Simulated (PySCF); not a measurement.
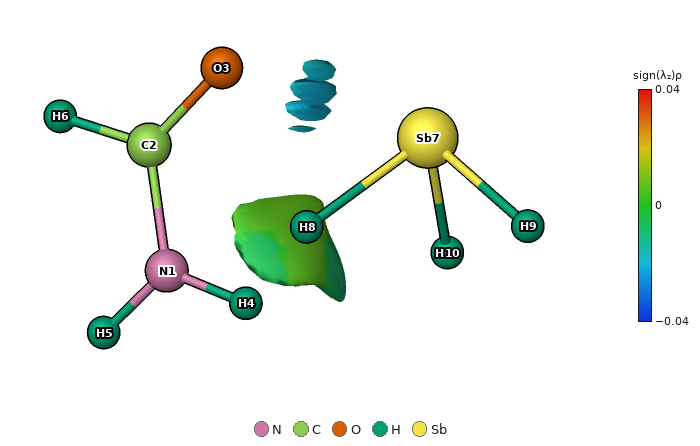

*CH$_{6}$NOSb, SMILES `NC=O.[SbH3]`. Non-covalent interaction surfaces between the fragments (reduced density gradient s = 0.5, coloured by sign(λ₂)ρ in a.u.; trimmed to the region between the fragments where ρ is under 0.06 a.u.). Fragment A: H3CNO (atoms 1–6); fragment B: SbH3.*

PySCF calculation, BP86/def2-SVPD, gas phase; geometry: GFN2-xTB. Core potentials replace the inner electrons of Sb; spin–orbit coupling isn't included. GFN2-xTB bond lengths at metals and heavier atoms can be off by up to 0.1 Å and shapes distorted, which carries into these values.

Coordinates in Å:

```
N1      -2.5983    0.9554    0.0254
C2      -2.6047   -0.3775   -0.0468
O3      -1.6252   -1.0768    0.0606
H4      -1.7058    1.4095    0.1621
H5      -3.4268    1.5114   -0.0858
H6      -3.6101   -0.8043   -0.2103
Sb7      1.0312   -0.0185    0.0025
H8       0.2963    0.8185   -1.2838
H9       2.3458    1.0709   -0.1541
H10      0.3288    1.1276    1.0612
```

Question: Which interactions hold the two fragments together?

Answer: Bond critical points between the fragments: O3···Sb7, 2.86 Å, ρ = 0.021 a.u.; H4···H10, H···H contact, 2.24 Å, ρ = 0.009 a.u. The strongest appears blue-green. Several contacts close a ring, whose ring point adds a part with positive λ₂ between them. The pose is a local one from a semi-empirical search, not shown to be the most stable.

Question: How strongly are they bound?

Answer: The counterpoise-corrected interaction energy of the frozen fragments is +0.1 kcal/mol without dispersion correction and −3.4 kcal/mol with D3(BJ). The pair geometry is semi-empirical, not a minimum at this level.

Cost: the PySCF run behind this (10 atoms in its input) took 55 s of wall time on one thread of Arm Neoverse V2. The host was shared, so the time is rough.
